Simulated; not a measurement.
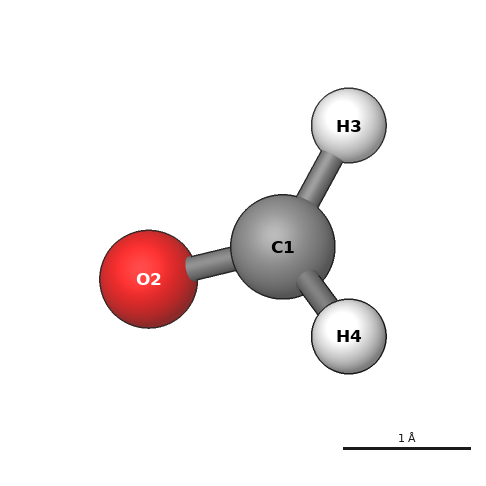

Numbered structure. Computed geometry: PBE0-D4/def2-TZVP optimisation. No frequency run is at hand to confirm it as a minimum.

Give the bond lengths.

```
 bond  length (Å)
C1–O2       1.195
C1–H3       1.109
C1–H4       1.109
```

Run time: the PBE0-D4/def2-TZVP relaxation behind this (4 atoms in its input) took 2.3 s on 2 threads (processor not recorded). The program was a development build.
